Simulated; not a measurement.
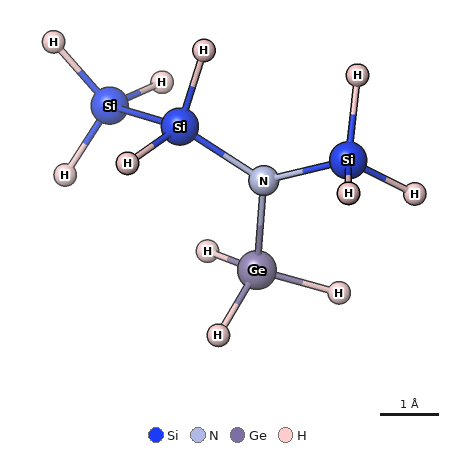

GeSi₃NH₁₁, before the relaxation. A ball-and-stick model, seen at a tilt.

The start comes from PBE-D4/def2-SVP.

Computed with an electronic-structure code, RKS PBE0-D4/def2-TZVP.

Input file:
```yaml
crystal:
  periodic: [false, false, false]
  atoms:
    - {symbol: Si, position_ang: [0.585410, 1.832319, -1.881919]}
    - {symbol: Si, position_ang: [1.071522, -0.175434, -0.735452]}
    - {symbol: N, position_ang: [-0.175596, -0.586769, 0.451610]}
    - {symbol: Si, position_ang: [-0.628774, -2.272137, 0.719259]}
    - {symbol: Ge, position_ang: [-0.775385, 0.742031, 1.631982]}
    - {symbol: H, position_ang: [0.867003, 3.056183, -1.051281]}
    - {symbol: H, position_ang: [1.453300, 1.895079, -3.113034]}
    - {symbol: H, position_ang: [-0.859191, 1.859264, -2.307079]}
    - {symbol: H, position_ang: [2.445338, -0.047230, -0.114928]}
    - {symbol: H, position_ang: [1.138295, -1.303200, -1.733605]}
    - {symbol: H, position_ang: [-1.980249, -2.305665, 1.380533]}
    - {symbol: H, position_ang: [-0.686752, -2.986028, -0.603759]}
    - {symbol: H, position_ang: [0.338202, -3.019367, 1.605793]}
    - {symbol: H, position_ang: [0.287646, 1.030718, 2.728940]}
    - {symbol: H, position_ang: [-2.088779, 0.231375, 2.272783]}
    - {symbol: H, position_ang: [-1.014890, 2.026160, 0.794456]}
basis:
  gaussian: {orbitals: def2-TZVP}
hamiltonian: {xc: pbe0, dispersion: d4}
relax: {f_tol: 0.005, max_steps: 150}
```

Command:
```bash
dft run in.yaml --threads 4 --pin off --events-out ev --progress --plain --max-ram 11315MiB
```

Where does the relaxation end?

After 36 accepted moves (38 points after the start) the energy has fallen by 0.100 eV. The largest force component goes from 0.45 to 0.0041 eV/Å. The line search rejected the trial steps at points 10, 28 of the run, counted from 0. The largest move after the best rigid fit is that of H15, 1.74 Å. By element the largest moves are H 1.74 Å, Si 0.49 Å, Ge 0.25 Å, N 0.15 Å. Some distances before and after: N3–Si4 1.766 → 1.729 Å, N3–Ge5 1.876 → 1.854 Å, Ge5–H14 1.555 → 1.537 Å, Si1–Si2 2.363 → 2.345 Å. Bond angles that change, for instance: N3–Ge5–H14 110.9° → 106.4°, Si2–Si1–H7 108.3° → 111.2°, Si2–Si1–H6 112.6° → 110.0°. Among other motions, groups turn about N3–Ge5 by about 75°, Si2–N3 by about 30°.

Step by step:

| step | E − E(0), eV | largest force component, eV/Å | note |
| --- | --- | --- | --- |
| 0 | 0.0000 | 0.4466 |  |
| 1 | -0.0567 | 0.3574 |  |
| 2 | -0.0652 | 0.0292 |  |
| 3 | -0.0653 | 0.0186 |  |
| 4 | -0.0655 | 0.0162 |  |
| 5 | -0.0656 | 0.0086 |  |
| 6 | -0.0657 | 0.0062 |  |
| 7 | -0.0658 | 0.0202 |  |
| 8 | -0.0660 | 0.0284 |  |
| 9 | -0.0661 | 0.0298 |  |
| 10 | -0.0661 | 0.0601 | rejected |
| 11 | -0.0665 | 0.0256 |  |
| 13 | -0.0666 | 0.0564 |  |
| 14 | -0.0680 | 0.0105 |  |
| 16 | -0.0690 | 0.0700 |  |
| 17 | -0.0699 | 0.0521 |  |
| 19 | -0.0735 | 0.0760 |  |
| 20 | -0.0740 | 0.1484 |  |
| 22 | -0.0838 | 0.0295 |  |
| 23 | -0.0862 | 0.0197 |  |
| 25 | -0.0912 | 0.0599 |  |
| 26 | -0.0931 | 0.0192 |  |
| 28 | -0.0941 | 0.1509 | rejected |
| 29 | -0.0981 | 0.0601 |  |
| 31 | -0.0992 | 0.0639 |  |
| 32 | -0.0996 | 0.0271 |  |
| 34 | -0.0997 | 0.0103 |  |
| 35 | -0.0997 | 0.0052 |  |
| 37 | -0.0998 | 0.0048 |  |
| 38 | -0.0998 | 0.0041 |  |

Final geometry:

```xyz
16

Si    0.6723    1.5701   -1.9969
Si    1.2353   -0.1256   -0.4774
N    -0.0912   -0.5248    0.5655
Si   -0.9145   -2.0360    0.4002
Ge   -0.6568    0.6941    1.8427
H     0.1941    2.7749   -1.2623
H     1.8445    1.9607   -2.8278
H    -0.4219    1.1123   -2.8962
H     2.4250    0.3007    0.3144
H     1.5970   -1.3630   -1.2280
H    -2.0809   -2.0207    1.3256
H    -1.4037   -2.2408   -0.9905
H    -0.0386   -3.1875    0.7488
H     0.3380    1.8650    1.7952
H    -0.6441    0.0198    3.2236
H    -2.0772    1.1783    1.5072
```

After the run, drawn alike:

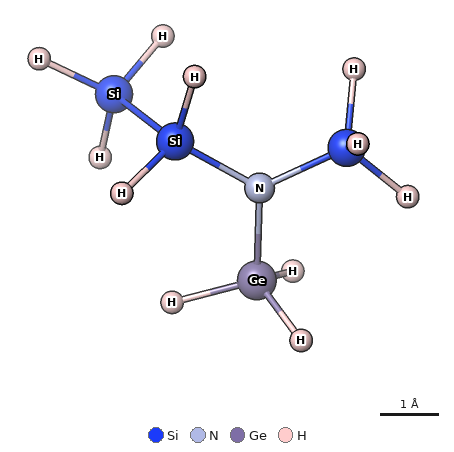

Time and hardware: the PBE0-D4/def2-TZVP relaxation behind this (16 atoms in its input) took 5.7 min of wall time on 4 threads of Arm Neoverse V1. The host was shared, and the program was a development build.
